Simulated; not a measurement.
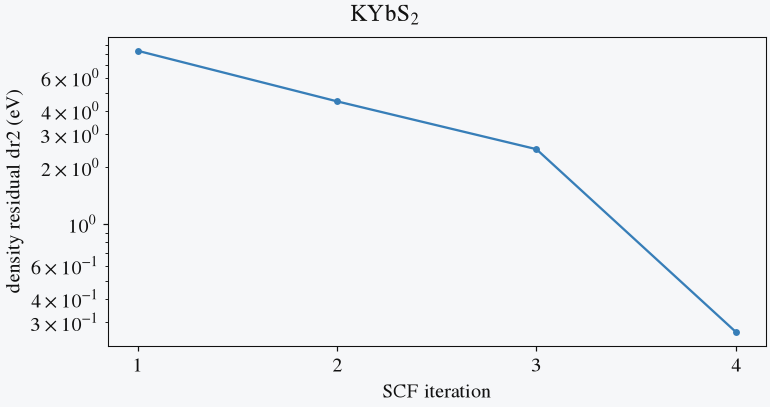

The plot shows the SCF iterations of a calculation: density residual dr2. dr2 is the charge part; the magnetisation has a residual of its own.

KYbS$_{2}$ (4 atoms in the cell), run with an electronic-structure code.

```
crystal:
  lattice:
    - [2.010749262491, 1.160906627989, 7.288307627497]
    - [-2.010749262491, 1.160906627989, 7.288307627497]
    - [0.0, -2.321813255927, 7.288307627505]
  atoms:
    - { symbol: K, position: [0.5, 0.5, 0.5] }
    - { symbol: Yb, position: [0.0, 0.0, 0.0], spin: 1.0 }
    - { symbol: S, position: [0.2674698153, 0.2674698153, 0.2674698153] }
    - { symbol: S, position: [0.7325301847, 0.7325301847, 0.7325301847] }
  symmetry: { detect: false }
basis:
  ecutwfc: 420
  ecutrho_ratio: 4
kpoints:
  mp_grid: { grid: [8, 8, 8] }
hamiltonian:
  xc: pbe
  hubbard: { sites: [{ species: Yb, l: f, u_eff: 6.0 }] }
scf:
  occupations: { method: gaussian, width: 0.025 }
output:
  forces: true
  stress: true
magnetization:
  spin_polarized: true
```

Command:
```bash
dft run input.yaml --threads 2 --pin off --max-ram 2662MiB --backend cpu --events-out ev --progress --plain --runs-dir out
```

> How did this run end?

It did not finish: the time limit cut it off after 4 iterations. The residual is still falling at the last step (down to 0.27).

Timing: the run behind this (4 atoms in its input) was stopped at its time limit after 46 s of wall time on 2 threads of Intel Xeon Platinum 8488C (Sapphire Rapids), with a peak memory of 1.6 GiB. The host was shared, and the program was a development build.
